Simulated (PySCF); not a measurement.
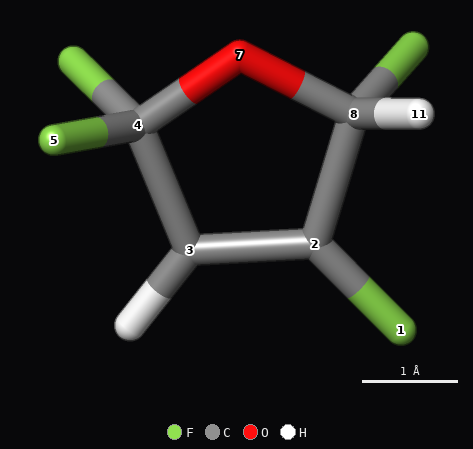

*The structure (stick view, seen at a tilt; atoms are numbered from 1 in the order of the input).*

Run report: C$_{4}$H$_{2}$F$_{4}$O, excited-state calculation

The run: excited-state calculation of C$_{4}$H$_{2}$F$_{4}$O. Method and program: TDDFT PBE0/def2-SVPD, vertical, gas phase, core orbitals frozen in the response (PySCF 2.14.0).

The geometry comes from this level: GFN2-xTB.

### The input
```
{"job": {"kind": "uv", "xc": "PBE0", "basis": "def2-SVPD", "nstates": 6, "ntriplets": 2}, "charge": 0, "multiplicity": 1}
F      2.234368    -0.829856     0.480109
C      1.006144    -0.423746     0.234860
C     -0.082469    -1.143039     0.020328
C     -1.211234    -0.165253    -0.179304
F     -2.224540    -0.365755     0.689579
F     -1.778842    -0.270313    -1.399291
O     -0.695700     1.097107     0.024212
C      0.689231     1.055934     0.133989
F      1.261058     1.577893    -0.992201
H     -0.221895    -2.204619    -0.012962
H      1.029304     1.674318     0.974718
```

The first line tells a small driver script what to run in PySCF; the rest is the geometry in Å.

Machine: 1 CPU thread, shared host.

Launched with:
```bash
OMP_NUM_THREADS=1 python <driver script> task.json out
```

### What the program printed
```
coarse grid: 11016 points
cycle   1  E = -626.8652760049  dE =  1.735e+00  |g| = 1.009e+00  |ddm| = 4.784e+00
cycle   2  E = -626.6655682478  dE =  1.997e-01  |g| = 1.502e+00  |ddm| = 2.416e+00
cycle   3  E = -627.0460191505  dE = -3.805e-01  |g| = 8.359e-02  |ddm| = 1.528e+00
cycle   4  E = -627.0469980641  dE = -9.789e-04  |g| = 4.653e-02  |ddm| = 1.708e-01
cycle   5  E = -627.0473986115  dE = -4.005e-04  |g| = 1.124e-02  |ddm| = 6.210e-02
cycle   6  E = -627.0474182846  dE = -1.967e-05  |g| = 3.775e-03  |ddm| = 1.530e-02
cycle   7  E = -627.0474213054  dE = -3.021e-06  |g| = 6.163e-04  |ddm| = 6.225e-03
final grid: 113200 points
cycle   8  E = -627.1364071325  dE = -3.124e-05  |g| = 1.074e-02  |ddm| = 9.289e-02
cycle   9  E = -627.1363826136  dE =  2.452e-05  |g| = 1.606e-02  |ddm| = 2.732e-02
cycle  10  E = -627.1364281653  dE = -4.555e-05  |g| = 7.583e-04  |ddm| = 1.579e-02
cycle  11  E = -627.1364282649  dE = -9.953e-08  |g| = 3.220e-04  |ddm| = 1.439e-03
cycle  12  E = -627.1364282848  dE = -1.991e-08  |g| = 1.037e-04  |ddm| = 5.388e-04
cycle  13  E = -627.1364282872  dE = -2.425e-09  |g| = 2.595e-05  |ddm| = 1.765e-04
cycle  14  E = -627.1364282873  dE = -1.219e-10  |g| = 9.749e-06  |ddm| = 4.288e-05
```

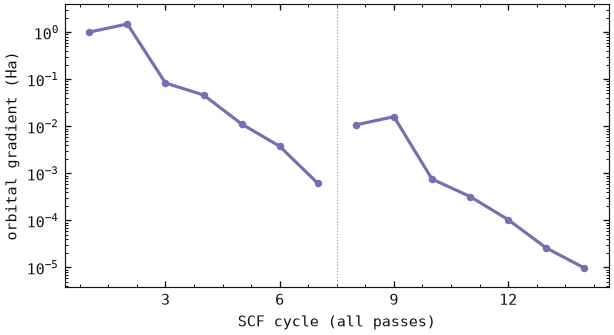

*Convergence of the self-consistent field: orbital gradient against the SCF cycle. The dotted line marks the change from a coarse to the final integration grid.*

The first 7 cycles use a coarse grid, the final grid takes over at cycle 8, and the field converges after 14 cycles in all.

```
converged SCF energy = -627.1364282873

Static polarisability (au): isotropic 50.980, principal 41.757 48.296 62.887

Singlet excitations
state   eV       nm        f      main configurations
  1   7.1451    173.5   0.10543   H->L 0.81, H-1->L 0.12
  2   7.4400    166.6   0.02726   H-1->L 0.66, H-2->L 0.29
  3   7.9886    155.2   0.14712   H-2->L 0.65, H-1->L 0.20, H->L 0.11
  4   8.2781    149.8   0.02278   H->L+1 0.77, H->L+2 0.17
  5   8.4542    146.7   0.00885   H-3->L 0.94
  6   8.6077    144.0   0.00916   H->L+2 0.73, H->L+1 0.18

Triplet excitations (Tamm-Dancoff, eV): 4.3991 7.0447
```

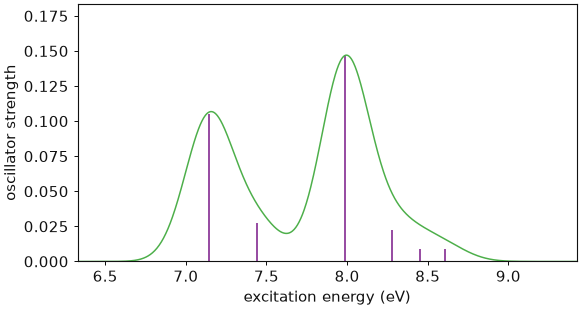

*Computed excitations as sticks (degenerate states added up, dark ones marked on the axis), with a Gaussian envelope of 0.35 eV full width at half maximum, scaled to the tallest.*

Of the 6 states the lowest lies at 7.15 eV (f = 0.105); the strongest line is at 7.99 eV, or 155 nm (f = 0.147).

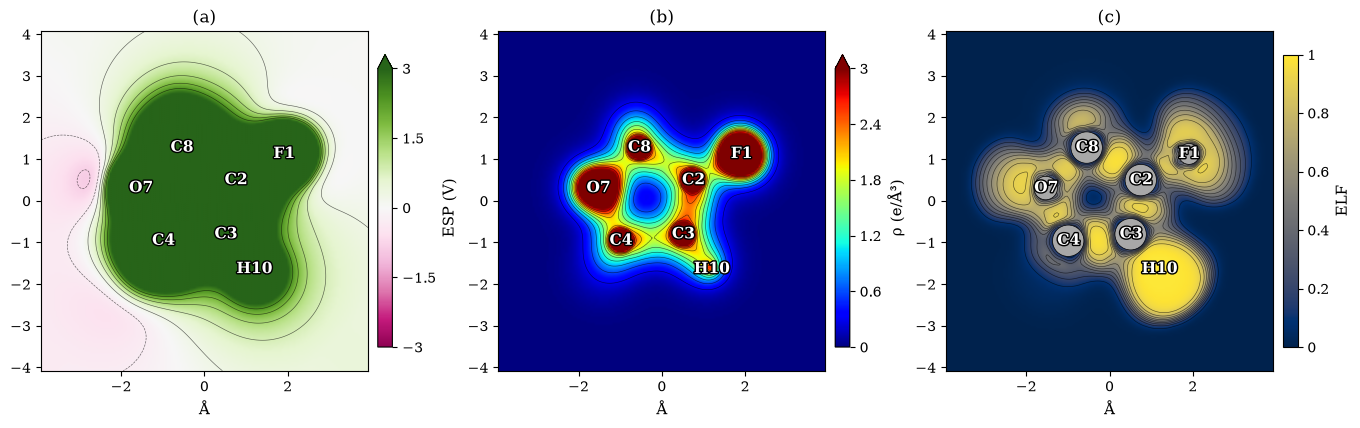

*(a) electrostatic potential; (b) electron density; (c) ELF on the plane of atoms C4, C3 and H10. Grey discs, where drawn, cover atomic cores.*

C–C (1.32 Å): ρ is about 2.3 e/Å³ halfway; the ELF peaks at about 0.90 between the atoms (a multiple bond by its length, whose ELF region spreads away from the axis). C–O (1.38 Å): ρ at the midpoint is about 2.3 e/Å³, with its minimum of 2 e/Å³ about 0.5 Å from C; the ELF peaks at about 0.90 between the atoms, which marks a shared but strongly polarised pair. C–C (1.51 Å): ρ at the midpoint is about 1.8 e/Å³; the ELF peaks at about 0.95 between the atoms (localised, shared-pair bonding).

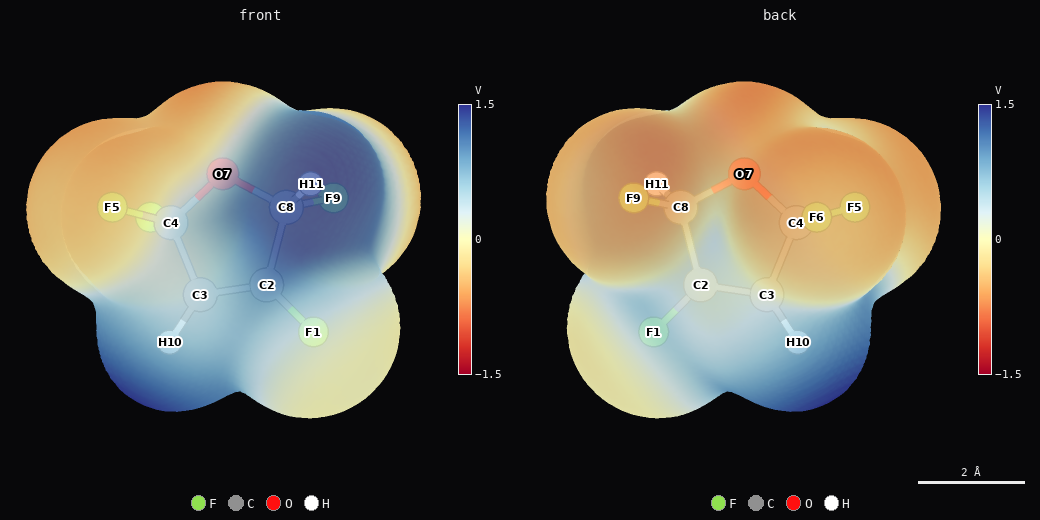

*The electrostatic potential painted on the density surface at 0.001 e/bohr³, seen at a tilt and from behind; red is negative and blue positive.*

A positive charge is drawn to the negative regions and a negative charge to the positive ones. Its dipole moment is 2.37 D.

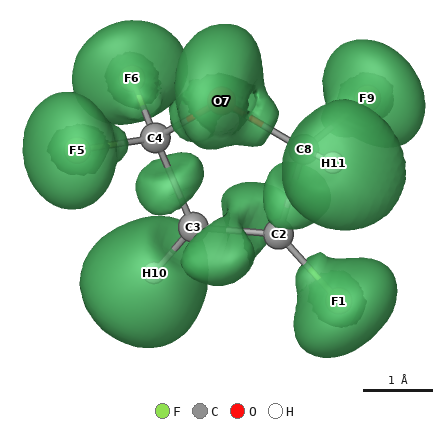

*Isosurface of the ELF at 0.75 (green), seen at a tilt. Core shells and regions of very low density are left out.*

Along the contacts the grid gives the following. C–C (1.32 Å): the ELF peaks at about 0.90 between the atoms (a double or triple bond).

### Summary

- outcome: converged
- total energy: −627.136428 hartree
- HOMO: −9.01 eV
- LUMO: −1.29 eV
- dipole moment: 2.37 D
- mean polarisability: 50.98 a.u.
- lowest singlet excitation: 7.15 eV
- wall time: 37 s
- peak memory: 0.85 GiB

Hardware used: one thread of Arm Neoverse V2. The machine was shared with other jobs.
